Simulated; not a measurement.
# CH4FNSi (SMILES N=C[SiH2]F): what the fields show

Input

```
crystal:
  periodic: [false, false, false]
  atoms:
    - { symbol: "N", position_ang: [-0.5262, 1.62, -0.6326] }
    - { symbol: C, position_ang: [0.1108, 0.9652, 0.2017] }
    - { symbol: Si, position_ang: [0.1686, -0.9069, 0.2044] }
    - { symbol: F, position_ang: [-0.6399, -1.4499, -0.9856] }
    - { symbol: H, position_ang: [-1.0705, 1.0509, -1.3306] }
    - { symbol: H, position_ang: [0.6999, 1.5007, 0.9775] }
    - { symbol: H, position_ang: [1.6198, -1.3881, 0.0174] }
    - { symbol: H, position_ang: [-0.2703, -1.4489, 1.492] }
basis:
  gaussian: { orbitals: "6-31G*" }
hamiltonian:
  xc: revpbe
  dispersion: d4
relax:
  f_tol: 0.015
  max_steps: 40
output:
  orbitals: {}
```

Run with:

```sh
dft run input.yaml --threads 1 --pin off --max-ram 2048MiB --backend cpu --events-out ev --progress --plain --runs-dir out
```

The fields are those of the relaxed geometry.

These are results of RKS revPBE-D4/6-31G* in the program, not measurements.

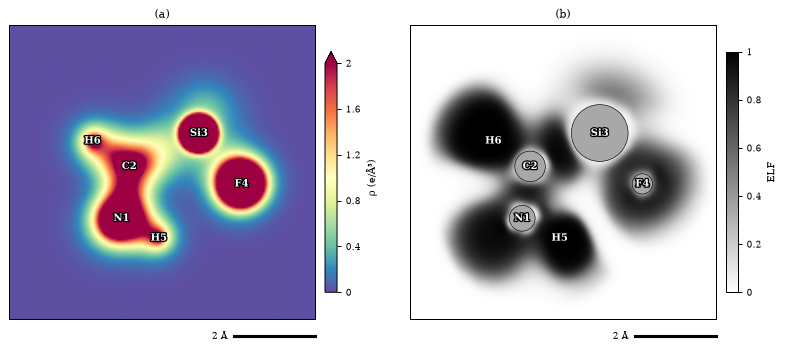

Figure 1. (a) total electron density; (b) electron localisation function on the plane of atoms N1, C2 and Si3. Grey discs cover the atomic cores in the ELF map.

Question: What do the fields say about this system?

Answer: Atoms in the plane: N, C, Si, F and H. C–N (1.29 Å): ρ at the midpoint is about 2.7 e/Å³; the ELF peaks at about 0.90 between the atoms: a covalent bond. Si–F (1.64 Å): the density is about 1 e/Å³ at the midpoint; the ELF peaks at about 0.80 in the valence shell of F, 0.6 Å from its nucleus, and is about 0.50 at the midpoint. C–Si (1.90 Å): the density is about 0.95 e/Å³ at the midpoint; the ELF peaks at about 1 between the atoms: localised, covalent bonding. N–H (1.04 Å): the density is about 2.7 e/Å³ at the midpoint; the ELF climbs to about 1 towards the hydrogen, as it does in any bond to H; a covalent bond by its length. C–H (1.11 Å): ρ at the midpoint is about 1.9 e/Å³; the ELF climbs to about 1 towards the hydrogen; an ordinary covalent bond to hydrogen. The ELF also peaks beside N1 and F4, away from the bonds: lone-pair regions.

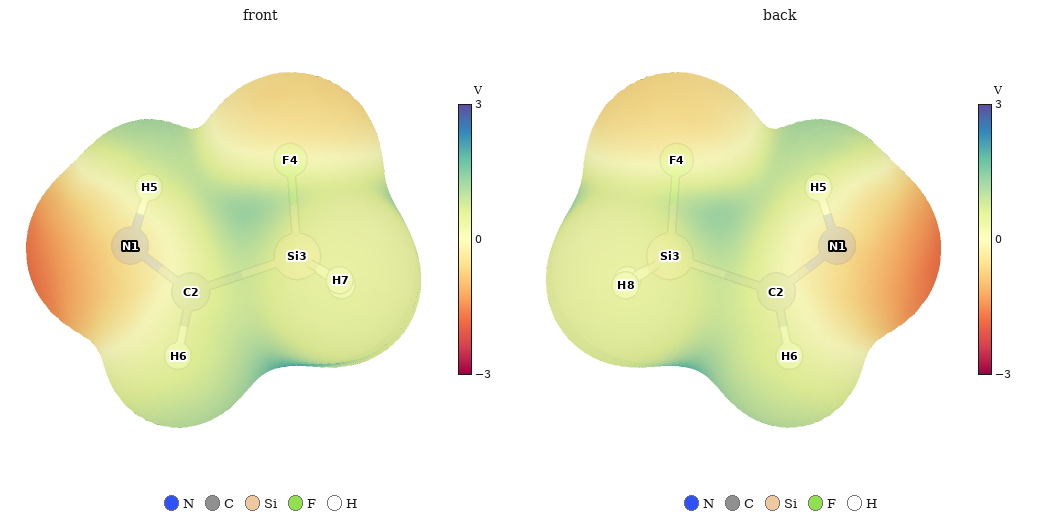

Figure 2. The molecular electrostatic potential painted on the density surface at 0.002 e/bohr³, seen from the front and from behind; red is negative and blue positive.

Question: Which sites attract a positive test charge, and which a negative one?

Answer: A positive charge is drawn to the negative regions and a negative charge to the positive ones. The most negative region (about −1.7 V) lies over N1, the most positive (about +1.9 V) over Si3. N1 is a likely acceptor of a hydrogen bond.

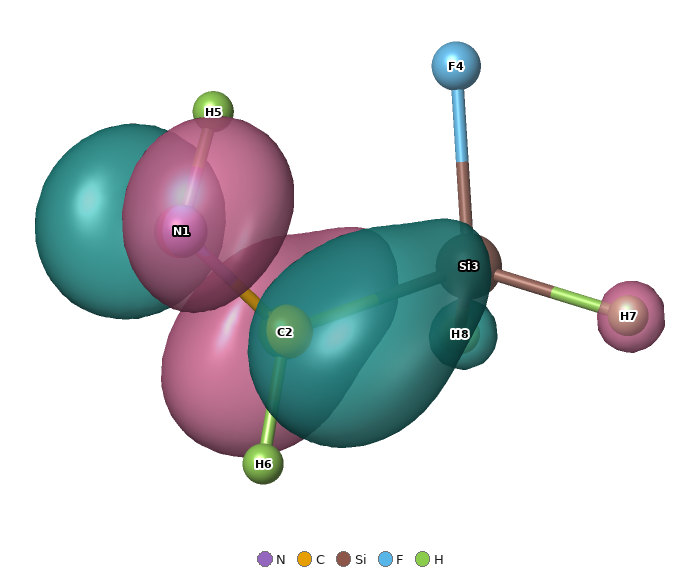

Figure 3. The LUMO at ±0.15 Å⁻³ᐟ² (teal and pink are the two phases), seen at a tilt.

Question: What is the character of this orbital?

Answer: Its weight (Hirshfeld) is mainly on N1 (about 40 %) and C2 (about 40 %); π-antibonding (π*) across N1–C2. Its energy is −1.94 eV.

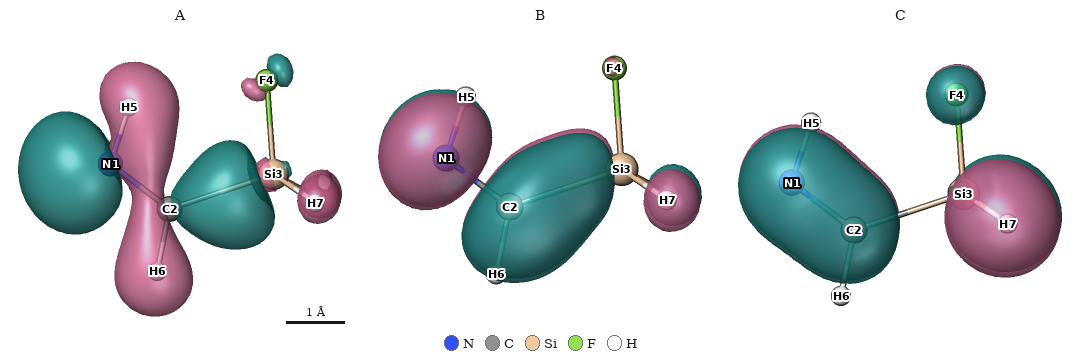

Figure 4. Three frontier orbitals at ±0.1 Å⁻³ᐟ² (teal and pink are the two phases), in no order.

Question: Which picture is the HOMO−1, the HOMO and the LUMO?

Answer: C is the HOMO−1 (−7.88 eV). It lies mainly on N1 (about 35 %), C2 (about 25 %), Si3 (about 15 %), H8 (about 10 %) and H7 (about 10 %). A is the HOMO (−5.85 eV). By Hirshfeld shares it lies mainly on N1 (about 55 %), C2 (about 15 %), Si3 (about 10 %) and H5 (about 5 %). B is the LUMO (−1.94 eV). By Hirshfeld shares it lies mainly on N1 (about 40 %) and C2 (about 40 %); π-antibonding (π*) across N1–C2.

Question: What is the HOMO–LUMO gap?

Answer: 3.91 eV between the orbital energies.

Time and hardware: the revPBE-D4/6-31G* relaxation behind this (8 atoms in its input) needed 26 s (wall time) on one thread (processor not recorded). The program was a development build.
